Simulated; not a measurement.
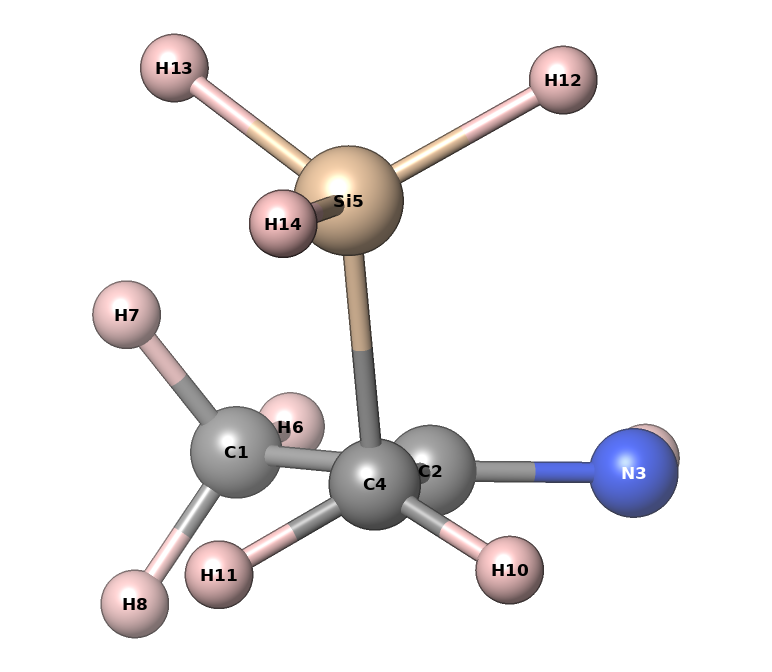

C2 lies behind C4. The molecule seen a little off the C4–C2 bond, C4 in front. Atoms fade into the background with distance from the viewer. The geometry was computed by an optimisation with PBE-D4/def2-SVP. No frequency run is at hand to confirm it as a minimum.

> What is the torsion angle Si5–C4–C2–N3? The sign is positive where the front bond must turn clockwise to cover the back bond.

92°, about perpendicular.

The run behind this (14 atoms in its input) took 25 s of wall time on 4 threads of Arm Neoverse V1. The host was shared, and the program was a development build.
